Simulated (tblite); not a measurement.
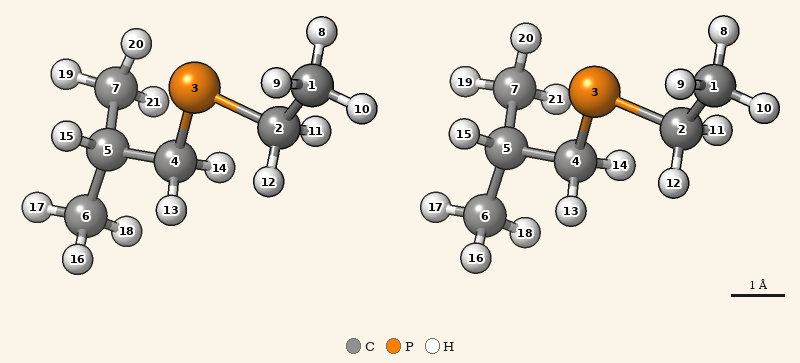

Two geometries of C₆H₁₄P (charge −1), drawn at one scale. One is the start of a relaxation, the other its converged end. The picture is a ball-and-stick view, seen from a free direction.

These are results of GFN2-xTB geometry optimisation, gas phase in tblite, not measurements. 

Question: Which of the two is the end point?

Answer: The left one is the relaxed one. The atom that moves furthest after the best rigid fit is H20 (0.26 Å). By element the largest moves are H 0.26 Å, P 0.13 Å, C 0.08 Å. Some distances before and after: C4–C5 1.543 → 1.522 Å, P3–C4 1.897 → 1.880 Å, C1–H8 1.103 → 1.089 Å, C1–C2 1.532 → 1.518 Å. Bond angles that change, for instance: C4–C5–H15 110.8° → 107.5°, C5–C7–H20 111.2° → 108.0°, H19–C7–H20 106.9° → 109.6°. After 49 geometry steps the energy has fallen by 0.092 eV.

The GFN2-xTB geometry optimisation behind this (21 atoms in its input) took 0.34 s of wall time on one thread of Arm Neoverse V1, with a peak memory of 0.18 GiB. The host was shared with other jobs, which can slow a run.
